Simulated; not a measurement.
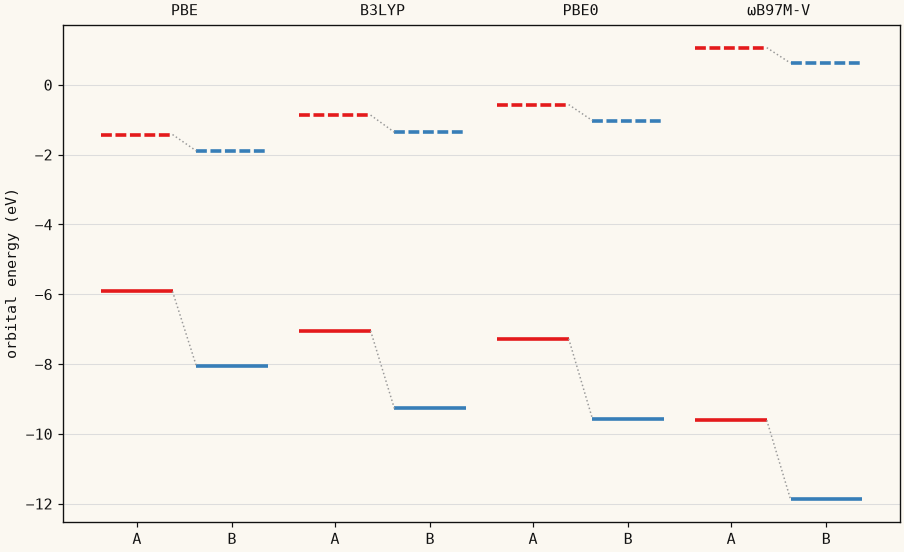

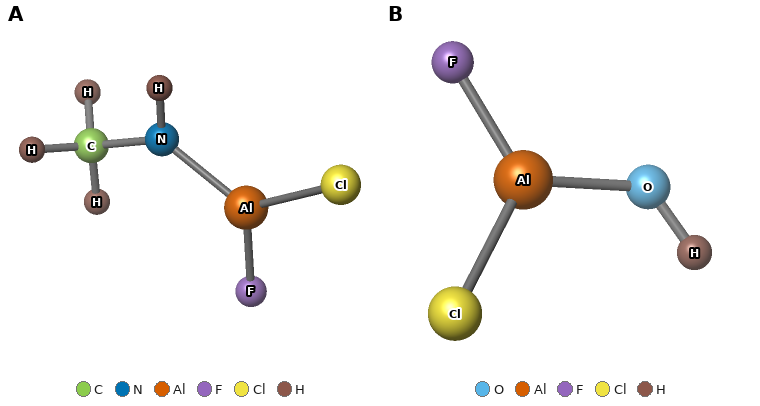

One change: A, CH₄AlClFN (SMILES C[NH][Al]([F])[Cl]), becomes B, AlHOClF (SMILES [OH][Al]([F])[Cl]). CH₄N (bound through N) on Al is replaced by OH. HOMO (solid) and LUMO (dashed) computed in def2-TZVPP at PBE0-D4/def2-TZVP geometries, both minima by their frequencies, gas phase. Empty levels above zero depend strongly on the basis.

### What does the change do to HOMO and LUMO?

PBE: the HOMO falls by 2.13 eV, the LUMO falls by 0.47 eV, and the separation goes from 4.50 to 6.16 eV. B3LYP: the HOMO falls by 2.22 eV, the LUMO falls by 0.49 eV, and the separation goes from 6.18 to 7.91 eV. PBE0: the HOMO falls by 2.30 eV, the LUMO falls by 0.46 eV, and the separation goes from 6.71 to 8.55 eV. ωB97M-V: the HOMO falls by 2.27 eV, the LUMO falls by 0.44 eV, and the separation goes from 10.67 to 12.50 eV.

### Do the functionals agree on the effect?

They agree on the direction for both levels; the HOMO shift lies between −2.30 and −2.13 eV and the LUMO shift between −0.49 and −0.44 eV, while the separations themselves differ by up to 6.3 eV between functionals.

Known limits of this run: one conformer of each flexible molecule.
